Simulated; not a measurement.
## Geometry relaxation, with input and output: NiPtSi₂ (part 1 of 2)

The run: geometry relaxation of NiPtSi₂ (P4mm, 4 atoms in the cell). Method and program: DFT PBE, scalar-relativistic, plane waves, PAW, no spin polarisation.

The structure was made by a generator, so it may or may not be a known phase. Figures and captions count atoms from 1; the log counts them from 0 in places.

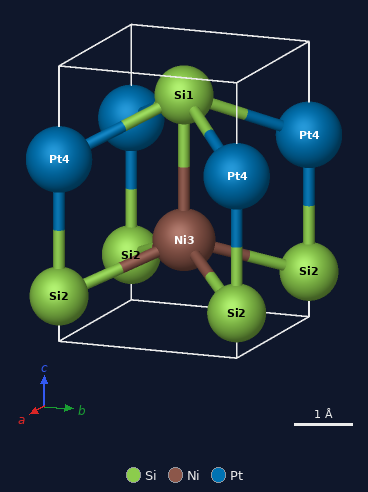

**Figure 1.** The input geometry (ball-and-stick view of the cell of the calculation, seen slightly off an axis; atoms are numbered from 1 in the order of the input).

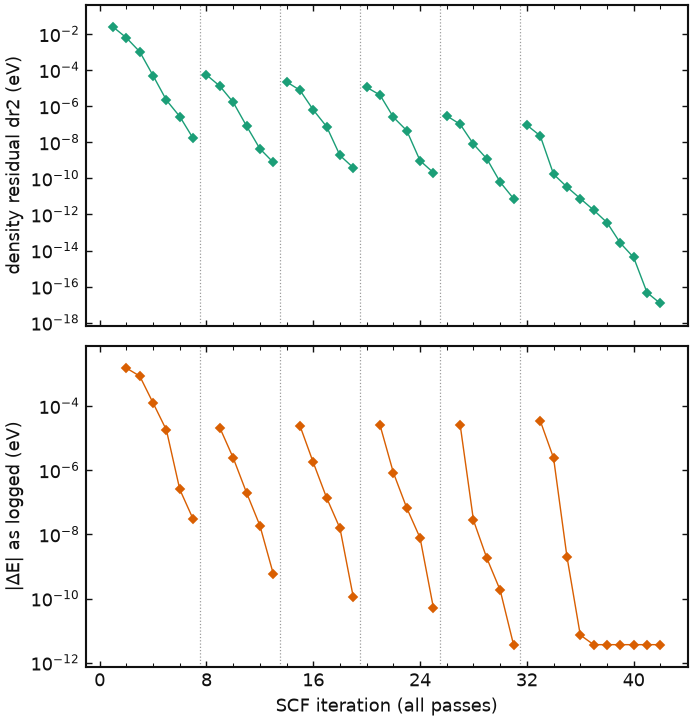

**Figure 2.** Convergence of the self-consistent field: density residual dr2 and size of the energy change against the SCF iteration. The dotted lines part the SCF passes of the relaxation: geometry steps, rejected trials and re-solves on a re-selected basis. The 6 passes take 6 to 11 iterations each, 42 in all.

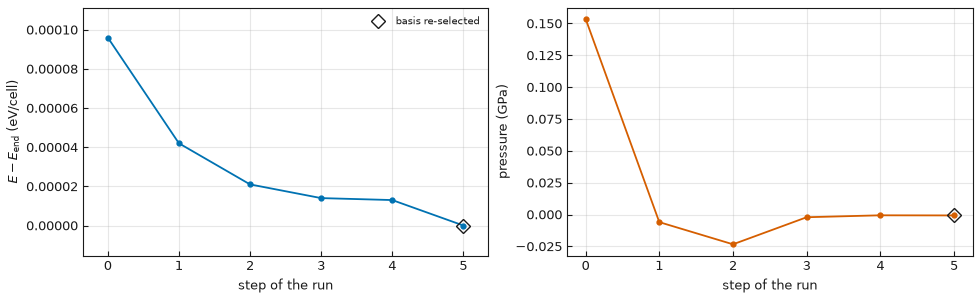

**Figure 3.** Progress of the relaxation, step by step (the first geometry is step 0 here and step 1 in the log). No atom moves by more than 0.005 Å relative to the cell. The volume changes by +0.1 %, with a = b stay at 3.308 Å, c 4.885 → 4.890 Å (+0.1 %). Distances before and after: Si1–Ni3 2.568 → 2.575 Å, Si2–Pt4 2.423 → 2.427 Å. The space group stays P4mm (No. 99). After 4 geometry steps the energy has fallen by 0.1 meV per cell of the calculation. Largest force component: 0.023 eV/Å at the start, 0.00045 eV/Å at the end. Pressure: 0.15 GPa at the start and 0.00 GPa at the end. A last SCF at the same geometry on a re-selected plane-wave basis shifts the energy by next to nothing (0.0 meV per cell of the calculation). (Atoms are counted from 1 in the order of the input.)

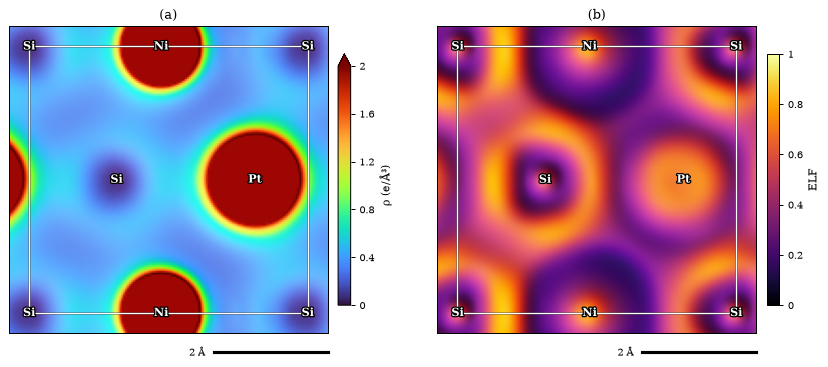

**Figure 4.** (a) valence pseudo-density; (b) ELF on the (110) plane of the conventional cell. Atoms in the plane: Si, Ni and Pt. Si–Ni (2.31 Å): ρ at the midpoint is about 0.5 e/Å³; the ELF is about 0.55 at the midpoint. Si–Pt (2.43 Å): ρ is about 0.57 e/Å³ halfway; the ELF is about 0.40 at the midpoint. Si–Ni (2.47 Å): ρ at the midpoint is about 0.38 e/Å³; the ELF is about 0.50 at the midpoint. Si–Pt (2.52 Å): ρ is about 0.51 e/Å³ halfway; the ELF is about 0.50 at the midpoint. Si–Ni (2.57 Å): the density is about 0.31 e/Å³ at the midpoint; the ELF is about 0.40 at the midpoint. Away from the nuclei the density in this plane falls to 0.24 e/Å³ at its lowest. The strong features right at Ni and Pt lie inside the PAW spheres (semicore, d or f shells) and say nothing about bonding. In a PAW calculation such maps are meaningful between the atoms, not at the nuclei.

The input and output of the run follow.

### The input
```yaml
crystal:
  lattice:
    - [3.3084777967, 0.0, 0.0]
    - [0.0, 3.3084777967, 0.0]
    - [0.0, 0.0, 4.8846869235]
  atoms:
    - { symbol: Si, position: [0.5, 0.5, 0.8502560018] }
    - { symbol: Si, position: [0.0, 0.0, 0.1645758067] }
    - { symbol: Ni, position: [0.5, 0.5, 0.3245628961] }
    - { symbol: Pt, position: [0.0, 0.0, 0.6606052954] }
basis:
  ecutwfc: 420
kpoints:
  mp_grid: { grid: [14, 14, 10] }
hamiltonian:
  xc: pbe
scf:
  occupations: { method: fermi_dirac, width: 0.15 }
output:
  forces: true
  stress: true
  eigenvalues: true
  write_density: true
  write_potential: true
  elf: true
  volumetric_format: npy
relax:
  adjacent_minimum: "off"
  f_tol: 0.001
  max_steps: 60
  cell: { stress_tol: 0.01 }
```

Command:
```bash
dft run input.yaml --threads 4 --pin off --max-ram 8192MiB --backend cpu --events-out ev --progress --plain --runs-dir out
```

### What the program printed
```
Engine: dft, x86_64-unknown-linux-gnu
Pseudopotentials: kind: paw
Pseudopotential: Si, paw, valence charge 4, recommended cutoff 420 eV (normal), Si.paw
Pseudopotential: Ni, paw, valence charge 18, recommended cutoff 420 eV (normal), Ni.paw
Pseudopotential: Pt, paw, valence charge 18, recommended cutoff 420 eV (normal), Pt.paw
Functional definition: PBE
  parameter kappa = 0.804
  parameter beta = 0.06672455060314922
  exchange = pbe_x(kappa = kappa, mu = beta*pi^2/3)
  correlation = pbe_c(beta = beta)
Crystal: 4 atoms, lattice volume = 53.468 Å³
Basis set: ecut = 420 eV, 1057 PW (Γ), exchange–correlation on 48×48×72 points (8 copies of the dense FFT grid, shifted against one another)
Bands: 27, of which v1, the nominal top of the filled ones, is band 22 counted from 1 (21 counted from 0)
Symmetry: 8 space group operations
Space group: P4mm (ITA 99), of the structure as read, at distance tolerance 3.8e-5 Å
k-points: 216 of 1960 (time reversal used)
Non-local potential: Si, projectors of the file, l = 0: 2, l = 1: 2, l = 2: 2
Non-local potential: Ni, projectors of the file, l = 0: 3, l = 1: 2, l = 2: 3, l = 3: 1
Non-local potential: Pt, projectors of the file, l = 0: 3, l = 1: 2, l = 2: 2, l = 3: 1
PAW form: soft (Blöchl's): semilocal exchange-correlation on the pseudo side does not see the compensation charge
PAW one-centre angular grid: Si, 110 points (default); XC on 64 Gauss nodes
PAW one-centre angular grid: Ni, 590 points (default); XC on 64 Gauss nodes
PAW one-centre angular grid: Pt, 590 points (default); XC on 64 Gauss nodes
Initial density: superposition of atomic densities (neutral atoms: chi_scale 0, normalization atom), corrected by the library's trained network
Initial wavefunctions: pseudopotential atomic-orbital guess
Functional: x = pbe(κ = 0.804, μ = 0.2195149727645171), c = pbe(β = 0.06672455060314922)
SCF iter   1: F=—  HF=-19636.342002 eV  |F-HF|=—  |Δ(HF+E_count)|=         —  Δρ=6.63e-3  dr2=2.52e-2  ethr=1.77e-3  ⟨swp⟩=5.2  Hψ=24577  notcnv=0
preconditioner: auto → Kerker (q_TF=auto, 2.641 Å⁻¹)  [metal: Δε(μ)=0.011 eV  Ē_g=7.732 eV  σ=0.150 eV  W_gap=0.02  n_scr=16 (ndim 8)  ℏωp=26.9 eV  f_vac=0.000  D(μ)=1.04/eV (n_scr^D=2)]
SCF iter   2: F=—  HF=-19636.340461 eV  |F-HF|=—  |Δ(HF+E_count)|=   1.54e-3  Δρ=2.91e-3  dr2=6.30e-3  ethr=5.74e-5  ⟨swp⟩=1.1  Hψ=7580  notcnv=0
SCF iter   3: F=—  HF=-19636.339593 eV  |F-HF|=—  |Δ(HF+E_count)|=   8.68e-4  Δρ=1.24e-3  dr2=1.06e-3  ethr=1.43e-5  ⟨swp⟩=2.2  Hψ=9830  notcnv=0
SCF iter   4: F=—  HF=-19636.339467 eV  |F-HF|=—  |Δ(HF+E_count)|=   1.26e-4  Δρ=2.42e-4  dr2=5.02e-5  ethr=2.41e-6  ⟨swp⟩=1.1  Hψ=5845  notcnv=0
SCF iter   5: F=—  HF=-19636.339485 eV  |F-HF|=—  |Δ(HF+E_count)|=   1.79e-5  Δρ=5.51e-5  dr2=2.18e-6  ethr=1.14e-7  ⟨swp⟩=2.3  Hψ=9271  notcnv=0
SCF iter   6: F=—  HF=-19636.339485 eV  |F-HF|=—  |Δ(HF+E_count)|=   2.53e-7  Δρ=1.95e-5  dr2=2.70e-7  ethr=4.96e-9  ⟨swp⟩=2.4  Hψ=9337  notcnv=0
SCF iter   7: F=-19636.339485 eV  HF=-19636.339485 eV  |F-HF|=1.57e-8  |Δ(HF+E_count)|=   3.00e-8  Δρ=6.06e-6  dr2=1.66e-8  ethr=2.27e-10  ⟨swp⟩=7.5  Hψ=36666  notcnv=0
SCF 1 converged in 7 iterations: F = -19636.339485 eV  dr2 = 1.66e-8
  greatest PAW one-centre occupation: 1.001 electrons in one spin orbital (limit 2), on the Ni atom at site 2 (counted from 0), in its partial waves of l = 1
relax step   1: F+E_penalty+E_count = -19636.33948489 eV  Δ(F+E_penalty+E_count) = +0.000e0 eV  max|allowed force component| = 2.322e-2 eV/Å  Δτ_max = 0.0000 Å  P = +0.154 GPa  Ω = 53.468 Å³  (7 SCF iters, dr2 threshold 1.00e-7 eV, accepted)
Crystal: 4 atoms, lattice volume = 53.511 Å³
Initial density: handed on by an earlier stage of this run
Initial wavefunctions: those handed on with the density
iter 1 solved again at ethr=1.18e-7 eV; its pass at ethr=3.10e-3 eV (dr2=5.17e-5 eV) is discarded
SCF iter   1: F=—  HF=-19636.339521 eV  |F-HF|=—  |Δ(HF+E_count)|=         —  Δρ=2.72e-4  dr2=5.51e-5  ethr=1.18e-7  ⟨swp⟩=2.2  Hψ=26335  notcnv=0
preconditioner: auto → Kerker (q_TF=auto, 2.641 Å⁻¹)  [metal: Δε(μ)=0.007 eV  Ē_g=7.729 eV  σ=0.150 eV  W_gap=0.01  n_scr=16 (ndim 8)  ℏωp=26.9 eV  f_vac=0.000  D(μ)=1.04/eV (n_scr^D=2)]
SCF iter   2: F=—  HF=-19636.339542 eV  |F-HF|=—  |Δ(HF+E_count)|=   2.12e-5  Δρ=1.15e-4  dr2=1.32e-5  ethr=1.18e-7  ⟨swp⟩=1.0  Hψ=5832  notcnv=0
SCF iter   3: F=—  HF=-19636.339539 eV  |F-HF|=—  |Δ(HF+E_count)|=   2.45e-6  Δρ=4.56e-5  dr2=1.68e-6  ethr=3.01e-8  ⟨swp⟩=2.2  Hψ=9954  notcnv=0
iter 4 did not close the SCF: its close was put off for the readings that it lacked (scf_convergence_deferred on its scf_iter line)
SCF iter   4: F=-19636.339539 eV  HF=-19636.339539 eV  |F-HF|=5.12e-8  |Δ(HF+E_count)|=   2.00e-7  Δρ=1.33e-5  dr2=8.10e-8  ethr=3.82e-9  ⟨swp⟩=1.4  Hψ=6322  notcnv=0
iter 5 did not close the SCF: its close was put off for the readings that it lacked (scf_convergence_deferred on its scf_iter line)
SCF iter   5: F=-19636.339539 eV  HF=-19636.339539 eV  |F-HF|=2.45e-9  |Δ(HF+E_count)|=   1.89e-8  Δρ=2.30e-6  dr2=4.44e-9  ethr=1.84e-10  ⟨swp⟩=2.1  Hψ=8832  notcnv=0
SCF iter   6: F=-19636.339539 eV  HF=-19636.339539 eV  |F-HF|=5.02e-10  |Δ(HF+E_count)|=  5.97e-10  Δρ=9.79e-7  dr2=7.80e-10  ethr=1.01e-11  ⟨swp⟩=4.9  Hψ=33307  notcnv=0
SCF 2 converged in 6 iterations: F = -19636.339539 eV  dr2 = 7.80e-10
relax step   2: F+E_penalty+E_count = -19636.33953918 eV  Δ(F+E_penalty+E_count) = -5.429e-5 eV  max|allowed force component| = 1.247e-2 eV/Å  Δτ_max = 0.0008 Å  P = -0.006 GPa  Ω = 53.511 Å³  energy of the carried Pulay correction = -1.384e-5 eV  (6 SCF iters, dr2 threshold 1.66e-7 eV, accepted)
Crystal: 4 atoms, lattice volume = 53.512 Å³
iter 1 solved again at ethr=5.37e-8 eV; its pass at ethr=3.10e-3 eV (dr2=2.36e-5 eV) is discarded
SCF iter   1: F=—  HF=-19636.339537 eV  |F-HF|=—  |Δ(HF+E_count)|=         —  Δρ=1.67e-4  dr2=2.26e-5  ethr=5.37e-8  ⟨swp⟩=2.2  Hψ=27172  notcnv=0
preconditioner: auto → Kerker (q_TF=auto, 2.641 Å⁻¹)  [metal: Δε(μ)=0.006 eV  Ē_g=7.728 eV  σ=0.150 eV  W_gap=0.01  n_scr=16 (ndim 8)  ℏωp=26.9 eV  f_vac=0.000  D(μ)=1.04/eV (n_scr^D=2)]
SCF iter   2: F=—  HF=-19636.339562 eV  |F-HF|=—  |Δ(HF+E_count)|=   2.46e-5  Δρ=8.32e-5  dr2=7.81e-6  ethr=5.14e-8  ⟨swp⟩=1.0  Hψ=5832  notcnv=0
SCF iter   3: F=—  HF=-19636.339560 eV  |F-HF|=—  |Δ(HF+E_count)|=   1.75e-6  Δρ=2.71e-5  dr2=6.32e-7  ethr=1.78e-8  ⟨swp⟩=2.1  Hψ=8043  notcnv=0
SCF iter   4: F=—  HF=-19636.339560 eV  |F-HF|=—  |Δ(HF+E_count)|=   1.38e-7  Δρ=1.17e-5  dr2=7.43e-8  ethr=1.44e-9  ⟨swp⟩=2.0  Hψ=7668  notcnv=0
iter 5 did not close the SCF: its close was put off for the readings that it lacked (scf_convergence_deferred on its scf_iter line)
SCF iter   5: F=-19636.339560 eV  HF=-19636.339560 eV  |F-HF|=4.33e-10  |Δ(HF+E_count)|=   1.55e-8  Δρ=1.96e-6  dr2=1.88e-9  ethr=1.69e-10  ⟨swp⟩=2.2  Hψ=9334  notcnv=0
SCF iter   6: F=-19636.339560 eV  HF=-19636.339560 eV  |F-HF|=2.58e-10  |Δ(HF+E_count)|=  1.09e-10  Δρ=6.65e-7  dr2=3.92e-10  ethr=4.28e-12  ⟨swp⟩=4.8  Hψ=33043  notcnv=0
SCF 3 converged in 6 iterations: F = -19636.339560 eV  dr2 = 3.92e-10
relax step   3: F+E_penalty+E_count = -19636.33955960 eV  Δ(F+E_penalty+E_count) = -2.042e-5 eV  max|allowed force component| = 6.082e-3 eV/Å  Δτ_max = 0.0008 Å  P = -0.023 GPa  Ω = 53.512 Å³  energy of the carried Pulay correction = -1.415e-5 eV  (6 SCF iters, dr2 threshold 9.72e-9 eV, accepted)
Crystal: 4 atoms, lattice volume = 53.504 Å³
iter 1 solved again at ethr=2.74e-8 eV; its pass at ethr=3.10e-3 eV (dr2=1.21e-5 eV) is discarded
SCF iter   1: F=—  HF=-19636.339541 eV  |F-HF|=—  |Δ(HF+E_count)|=         —  Δρ=1.10e-4  dr2=1.13e-5  ethr=2.74e-8  ⟨swp⟩=2.1  Hψ=26872  notcnv=0
preconditioner: auto → Kerker (q_TF=auto, 2.641 Å⁻¹)  [metal: Δε(μ)=0.006 eV  Ē_g=7.729 eV  σ=0.150 eV  W_gap=0.01  n_scr=16 (ndim 8)  ℏωp=26.9 eV  f_vac=0.000  D(μ)=1.04/eV (n_scr^D=2)]
SCF iter   2: F=—  HF=-19636.339566 eV  |F-HF|=—  |Δ(HF+E_count)|=   2.55e-5  Δρ=5.73e-5  dr2=4.20e-6  ethr=2.56e-8  ⟨swp⟩=1.0  Hψ=5832  notcnv=0
SCF iter   3: F=—  HF=-19636.339567 eV  |F-HF|=—  |Δ(HF+E_count)|=   8.41e-7  Δρ=1.64e-5  dr2=2.49e-7  ethr=9.54e-9  ⟨swp⟩=2.0  Hψ=7705  notcnv=0
SCF iter   4: F=—  HF=-19636.339567 eV  |F-HF|=—  |Δ(HF+E_count)|=   6.70e-8  Δρ=8.85e-6  dr2=4.50e-8  ethr=5.66e-10  ⟨swp⟩=2.1  Hψ=8440  notcnv=0
iter 5 did not close the SCF: its close was put off for the readings that it lacked (scf_convergence_deferred on its scf_iter line)
SCF iter   5: F=-19636.339567 eV  HF=-19636.339567 eV  |F-HF|=1.24e-10  |Δ(HF+E_count)|=   7.76e-9  Δρ=1.55e-6  dr2=9.63e-10  ethr=1.02e-10  ⟨swp⟩=2.5  Hψ=9106  notcnv=0
SCF iter   6: F=-19636.339567 eV  HF=-19636.339567 eV  |F-HF|=1.53e-10  |Δ(HF+E_count)|=  5.09e-11  Δρ=4.90e-7  dr2=2.08e-10  ethr=2.19e-12  ⟨swp⟩=4.2  Hψ=31897  notcnv=0
SCF 4 converged in 6 iterations: F = -19636.339567 eV  dr2 = 2.08e-10
```

The PBE cell relaxation behind this (4 atoms in its input) took 52 s on 4 threads of Intel Xeon Platinum 8259CL (Skylake/Cascade Lake), with a peak memory of 0.73 GiB. The host was shared, so the time is rough. The program was a development build.
